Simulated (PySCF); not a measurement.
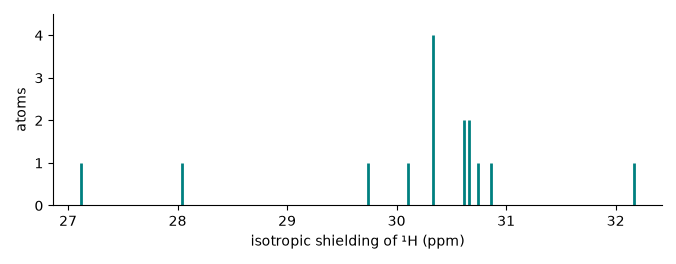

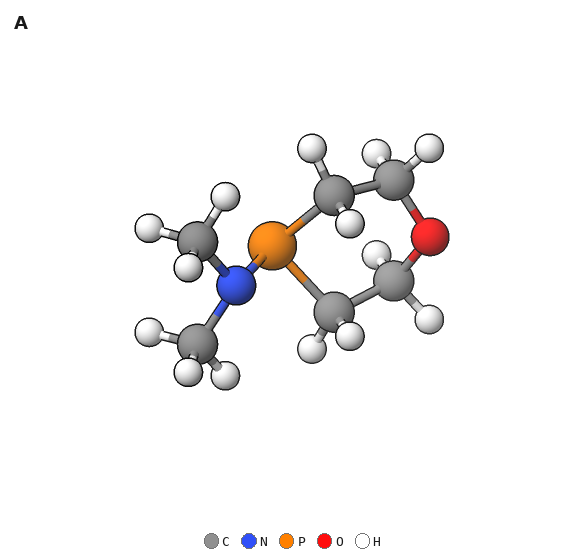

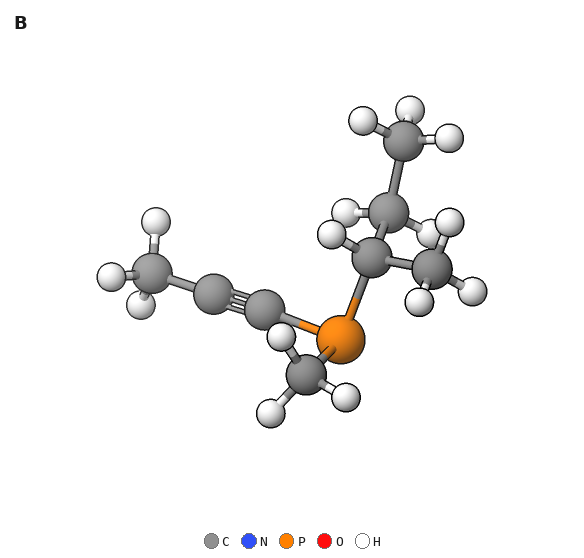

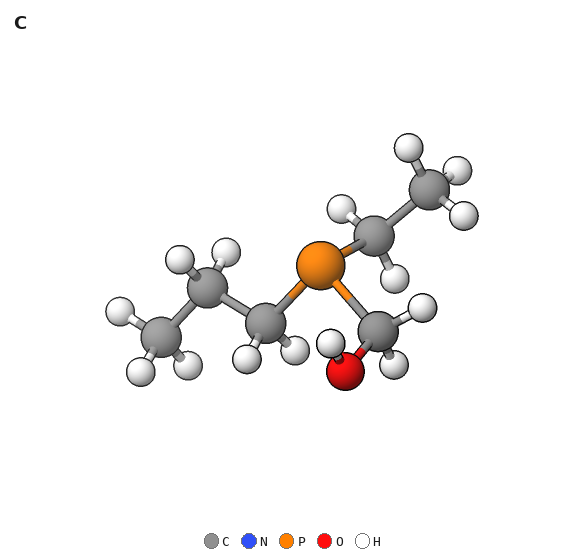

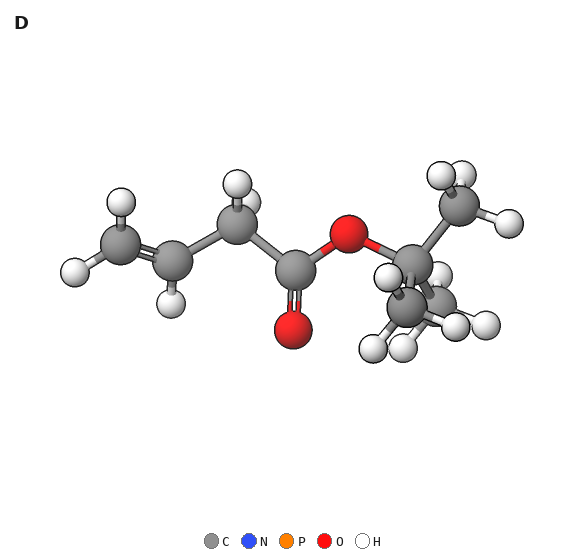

The sticks are computed shieldings of one of the molecules, for one fixed geometry (GFN2-xTB) with near-equal lines merged to their mean. Low shielding means a high chemical shift. Method: GIAO PBE0/pcSseg-1 NMR shielding, non-relativistic, gas phase (PySCF 2.14.0).

**Which molecule gives this pattern?**

C, `CCCP(CC)CO`. Its 15 H atoms give lines at 27.12, 28.04, 29.74, 30.11, 30.34 (4 atoms), 30.61 (2 atoms), 30.66 (2 atoms), 30.74, 30.86, 32.17 ppm.

The geometry is semi-empirical. Around P such bond lengths and angles can be off by a tenth of an ångström or more and by several degrees, and values that hang on the shape move with them.

Timing: 4 timed runs behind this (PBE0/pcSseg-1 NMR shielding; inputs of 23 to 24 atoms) needed 42 s to 1.7 min of wall time each, on one thread (processor not recorded).
